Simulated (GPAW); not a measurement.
# Screening of a field by B/Cu(111), part 2 of 2

How does B/Cu(111) screen a perpendicular field?

GPAW 26.7.0; GPAW, PAW setups; slab in vacuum, relaxation (the session's first sound run).

So far, dipole along the normal (e·Å): step 2 (relaxing the atoms) -0.0220; step 3 (plane waves, PBE) -0.0219; step 4 (In a field) -0.0898.

## (5) In a field

The input, run.py:

```python
import json
import numpy as np
from ase import Atoms
from gpaw import GPAW, PW
from gpaw.external import ConstantElectricField

slab = Atoms(
    ['Cu', 'Cu', 'Cu', 'Cu', 'B'],
    positions=[
        [0.00000, 0.00000, 9.00000],
        [1.27633, 0.73689, 11.08423],
        [2.55266, 1.47378, 13.18782],
        [0.00000, 0.00000, 15.35404],
        [2.55266, 1.47378, 16.92958]],
    cell=[[2.55266, 0.0, 0.0], [1.27633, 2.21066, 0.0], [0.0, 0.0, 25.83181]],
    pbc=[True, True, False])

slab.calc = GPAW(mode=PW(500), xc='PBE', kpts={'size': (14, 14, 1), 'gamma': True},
                 occupations={'name': 'fermi-dirac', 'width': 0.1}, nbands='200%',
                 convergence={'density': 1e-05}, maxiter=200,
                 poissonsolver={'dipolelayer': 'xy'},
                 external=ConstantElectricField(-0.1, [0, 0, 1]),
                 symmetry={'tolerance': 1e-3}, txt='slab.txt')
result = {}
energy = slab.get_potential_energy()
fermi = slab.calc.get_fermi_level()
v = slab.calc.get_electrostatic_potential().mean((0, 1)) - fermi
n = slab.calc.get_pseudo_density().mean((0, 1))
L = slab.cell[2, 2]
z = np.arange(len(v)) * L / len(v)
low, high = slab.positions[:, 2].min(), slab.positions[:, 2].max()
below, above = np.interp([low - 6.8, high + 6.8], z, v)
slopes = [np.interp(x, z, np.gradient(v, z)) for x in (low - 6.8, high + 6.8)]
eps = np.array([[slab.calc.get_eigenvalues(k, s) for k in range(len(slab.calc.get_ibz_k_points()))]
                for s in range(slab.calc.get_number_of_spins())]) - fermi
top, bottom = eps[eps < 0].max(), eps[eps > 0].min()
dipole = slab.get_dipole_moment()[2]
print(f'energy {energy:.4f} eV, Fermi level {fermi:.4f} eV, dipole {dipole:.5f} e A')
print(f'potential 6.8 A off the faces, from the Fermi level: lower {below:.4f} eV, upper {above:.4f} eV')
print(f'slope of the potential there: lower {slopes[0]:.5f}, upper {slopes[1]:.5f} eV/A')
print(f'nearest levels on the mesh: {top:.4f} and {bottom:.4f} eV')
print('magnetic moment', round(slab.get_magnetic_moment(), 3))
result.update(energy=energy, fermi=fermi, dipole=dipole, below=below, above=above, slopes=slopes, edges=[top, bottom],
              z=z.tolist(), v=v.tolist(), n=n.tolist(), positions=slab.positions.tolist(),
              forces=slab.get_forces(apply_constraint=False).tolist(), moments=slab.get_magnetic_moments().tolist())
json.dump(result, open('result.json', 'w'))
```

On the command line:

```
> OMP_NUM_THREADS=1 OPENBLAS_NUM_THREADS=1 python run.py
```

The program printed:

```text
energy -18.2170 eV, Fermi level -0.0074 eV, dipole -0.05612 e A
potential 6.8 A off the faces, from the Fermi level: lower 4.2352 eV, upper 6.0345 eV
slope of the potential there: lower 0.00003, upper -0.00003 eV/A
nearest levels on the mesh: -0.0656 and 0.0898 eV
magnetic moment 0.0
```

Wall time 10 min (1 thread of AMD EPYC 9R14 (Zen 4), shared host); peak memory 0.6 GiB.

This step gave:

```
dipole along the normal                                         : -0.05612 e·Å
levels nearest the Fermi level on the mesh                      : -0.06559, 0.08984 eV from the Fermi level
potential below the slab, the applied field's own ramp left out : 4.235 eV from the Fermi level
potential above the slab, the applied field's own ramp left out : 6.035 eV from the Fermi level
```

The electrostatic potential energy of an electron (without an applied field's), less the Fermi level, planar mean oscillates, so the rows of the table below give means over windows of 2.1 Å about each position, cut where the curve ends. Its maxima inside the range that stand out by 2 % of the span (Å: eV): 10.0: -0.329, 12.2: 0.0239, 14.3: 0.402, 16.3: -3.31, 22.2: 6.03. Its minima: 9.0: -19.4, 11.1: -19.3, 13.2: -19.1, 15.3: -19.5, 16.9: -14.9.

The electrostatic potential energy of an electron (without an applied field's), less the Fermi level, planar mean by z; means over each step:

| z (Å) | electrostatic potential energy of an electron (without an applied field's), less the Fermi level, planar mean (eV) |
| --- | --- |
| 1.05 | 4.32 |
| 3.15 | 4.24 |
| 5.25 | 4.23 |
| 7.35 | 2.56 |
| 9.45 | -8.36 |
| 11.55 | -8.16 |
| 13.65 | -7.80 |
| 15.75 | -10.2 |
| 17.85 | -0.499 |
| 19.95 | 6.01 |
| 22.05 | 6.03 |
| 24.15 | 6.03 |

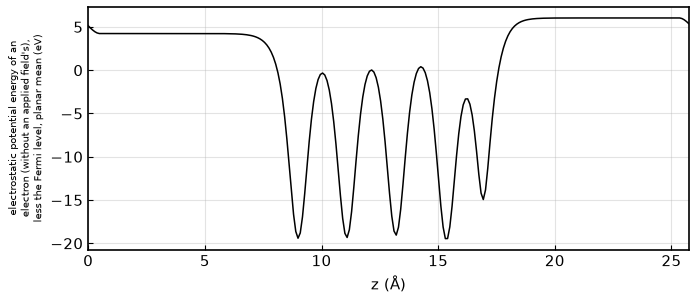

Electrostatic potential energy of an electron (without an applied field's), less the Fermi level, planar mean against z.

Force by atom:

```csv
atom,x (eV/Å),y (eV/Å),z (eV/Å),size
Cu1,0.0000,0.0000,-0.0553,0.0553
Cu2,0.0000,0.0000,0.0629,0.0629
Cu3,0.0000,0.0000,-0.0093,0.0093
Cu4,0.0000,0.0000,0.0029,0.0029
B5,0.0000,0.0000,0.0024,0.0024
```

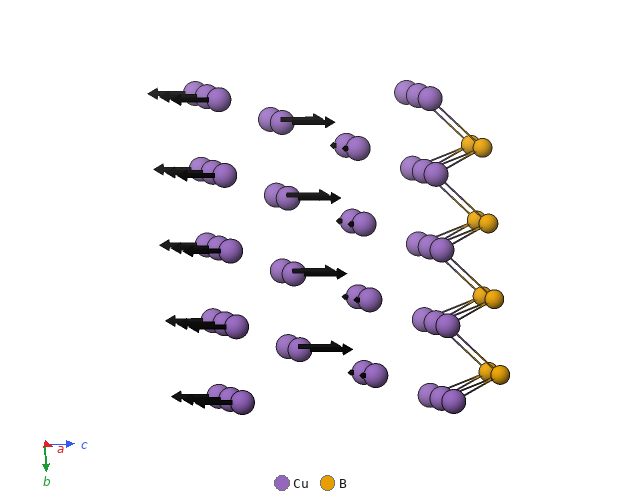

Force as arrows, the longest 0.0629 eV/Å. Bonds to atoms that aren't drawn are left out. 2×4×1 cells are drawn. Some periodic images of atoms are drawn too.

The dipole is now -0.0561 e Å, against -0.022 in the run without a field.

## (6) Field on

Edit run.py of step 5 so:

```diff
@@ -21,3 +21,3 @@
                  poissonsolver={'dipolelayer': 'xy'},
-                 external=ConstantElectricField(-0.1, [0, 0, 1]),
+                 external=ConstantElectricField(-0.05, [0, 0, 1]),
                  symmetry={'tolerance': 1e-3}, txt='slab.txt')
```

The program printed:

```text
energy -18.2147 eV, Fermi level -0.0099 eV, dipole -0.03927 e A
potential 6.8 A off the faces, from the Fermi level: lower 4.5094 eV, upper 5.7685 eV
slope of the potential there: lower 0.00004, upper -0.00004 eV/A
nearest levels on the mesh: -0.0656 and 0.0900 eV
magnetic moment 0.0
```

It took 8 min on 1 thread; peak memory 0.6 GiB.

## (7) In a field

Edit run.py of step 6 so:

```diff
@@ -21,3 +21,3 @@
                  poissonsolver={'dipolelayer': 'xy'},
-                 external=ConstantElectricField(-0.05, [0, 0, 1]),
+                 external=ConstantElectricField(0.05, [0, 0, 1]),
                  symmetry={'tolerance': 1e-3}, txt='slab.txt')
```

The program printed:

```text
energy -18.2125 eV, Fermi level -0.0152 eV, dipole -0.00559 e A
potential 6.8 A off the faces, from the Fermi level: lower 5.0587 eV, upper 5.2380 eV
slope of the potential there: lower 0.00003, upper -0.00004 eV/A
nearest levels on the mesh: -0.0654 and 0.0904 eV
magnetic moment 0.0
```

Run time: 8.9 min. Hardware: 1 thread; peak memory 0.59 GiB.

## (8) Field on

Edit run.py of step 7 so:

```diff
@@ -21,3 +21,3 @@
                  poissonsolver={'dipolelayer': 'xy'},
-                 external=ConstantElectricField(0.05, [0, 0, 1]),
+                 external=ConstantElectricField(0.1, [0, 0, 1]),
                  symmetry={'tolerance': 1e-3}, txt='slab.txt')
```

The program printed:

```text
energy -18.2127 eV, Fermi level -0.0182 eV, dipole 0.01121 e A
potential 6.8 A off the faces, from the Fermi level: lower 5.3336 eV, upper 4.9739 eV
slope of the potential there: lower 0.00002, upper -0.00003 eV/A
nearest levels on the mesh: -0.0647 and 0.0909 eV
magnetic moment 0.0
```

It took 6.5 min on 1 thread; peak memory 0.6 GiB.

The dipole is now 0.0112 e Å, against -0.022 in the run without a field.

## (9) In a field

Edit run.py of step 8 so:

```diff
@@ -21,3 +21,3 @@
                  poissonsolver={'dipolelayer': 'xy'},
-                 external=ConstantElectricField(0.1, [0, 0, 1]),
+                 external=ConstantElectricField(0.2, [0, 0, 1]),
                  symmetry={'tolerance': 1e-3}, txt='slab.txt')
```

The program printed:

```text
energy -18.2156 eV, Fermi level -0.0250 eV, dipole 0.04495 e A
potential 6.8 A off the faces, from the Fermi level: lower 5.8865 eV, upper 4.4452 eV
slope of the potential there: lower 0.00005, upper -0.00004 eV/A
nearest levels on the mesh: -0.0645 and 0.0913 eV
magnetic moment 0.0
```

Run time: 8.3 min. Hardware: 1 thread; peak memory 0.6 GiB.

The dipole is now 0.0449 e Å, against -0.022 in the run without a field.

## (10) Field on

Edit run.py of step 9 so:

```diff
@@ -21,3 +21,3 @@
                  poissonsolver={'dipolelayer': 'xy'},
-                 external=ConstantElectricField(0.2, [0, 0, 1]),
+                 external=ConstantElectricField(0.3, [0, 0, 1]),
                  symmetry={'tolerance': 1e-3}, txt='slab.txt')
```

The program printed:

```text
energy -18.2218 eV, Fermi level -0.0328 eV, dipole 0.07869 e A
potential 6.8 A off the faces, from the Fermi level: lower 6.4415 eV, upper 3.9180 eV
slope of the potential there: lower 0.00009, upper -0.00005 eV/A
nearest levels on the mesh: -0.0642 and 0.0917 eV
magnetic moment 0.0
```

It took 10 min on 1 thread; peak memory 0.59 GiB.

The dipole is now 0.0787 e Å, against -0.022 in the run without a field.

## (11) The series

The members are put on one axis.

This step: induced dipole against applied field (GPAW 26.7.0).

Dipole along the normal against field:

| field (V/Å) | dipole along the normal (e·Å) |
| --- | --- |
| -0.200 | -0.0898 |
| -0.100 | -0.0561 |
| -0.050 | -0.0393 |
| 0.000 | -0.0219 |
| 0.050 | -0.00559 |
| 0.100 | 0.0112 |
| 0.200 | 0.0449 |
| 0.300 | 0.0787 |

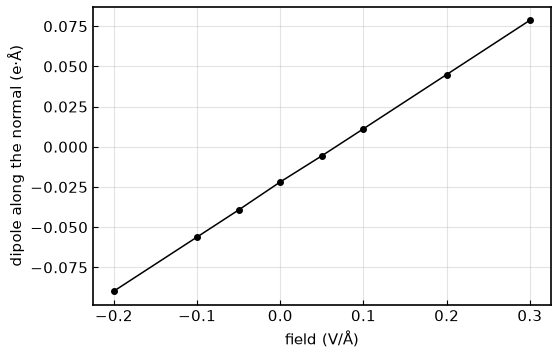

Dipole along the normal against field.

## (12) A changed run

One more run, with changed settings.

This step: GPAW, PAW setups; slab in vacuum (GPAW 26.7.0).

Edit run.py of step 10 so:

```diff
@@ -3,4 +3,3 @@
 from ase import Atoms
-from gpaw import GPAW, PW
-from gpaw.external import ConstantElectricField
+from gpaw import GPAW
 
@@ -17,7 +16,6 @@
 
-slab.calc = GPAW(mode=PW(500), xc='PBE', kpts={'size': (14, 14, 1), 'gamma': True},
+slab.calc = GPAW(mode='fd', h=0.4, xc='PBE', kpts={'size': (14, 14, 1), 'gamma': True},
                  occupations={'name': 'fermi-dirac', 'width': 0.1}, nbands='200%',
-                 convergence={'density': 1e-05}, maxiter=200,
+                 convergence={'density': 1e-05}, maxiter=50,
                  poissonsolver={'dipolelayer': 'xy'},
-                 external=ConstantElectricField(0.3, [0, 0, 1]),
                  symmetry={'tolerance': 1e-3}, txt='slab.txt')
```

The program printed:

```text
ValueError: Cannot construct interpolator.  Grid 4 x 4 x 64 may be too small
```

Run time: 0.71 s. Hardware: 1 thread; peak memory 0.11 GiB.

The program refused the input before any cycle.

The program's message: “ValueError: Cannot construct interpolator. Grid 4 x 4 x 64 may be too small”

The change that led to it: mode = "fd" and h = 0.4.

## (13) Outcome

```json
{
  "work function, upper and lower face": "5.505 and 4.785 eV",
  "dipole along the normal": "-0.0219 e Å",
  "induced dipole per field": "0.337 e Å per V/Å",
  "out-of-plane polarisability per area, α/(ε0 A)": "10.8 Å"
}
```

**Reading.** The field induces 0.337 e Å per V/Å, a polarisable thickness α/(ε0 A) of 10.8 Å beside 7.93 Å between the outermost nuclei. A perfect conductor would give the distance between its two image planes; a dielectric of thickness t gives t(1 - 1/ε). The two faces differ by 0.72 eV, the step that the slab's dipole makes (e p/(ε0 A) gives 0.70 eV), so the dipole layer is needed. The induced dipole is linear in the field over this range. The cell of 5.64 Å² holds one B, started on one chosen site; other sites and coverages weren't tried. The in-plane lattice was kept as typed, which isn't the functional's own and leaves some strain; spin-orbit coupling and temperature are left out.

[Logs are printed without paths, hosts, clocks, repeated set-up lines and the standing remarks that a program may print on its own settings, such as how far it seeks lower states.]

[Hosts, paths, dates, database ids (printed as entryN), source tags and the programs' standing remarks are cut or masked in the printed files.]
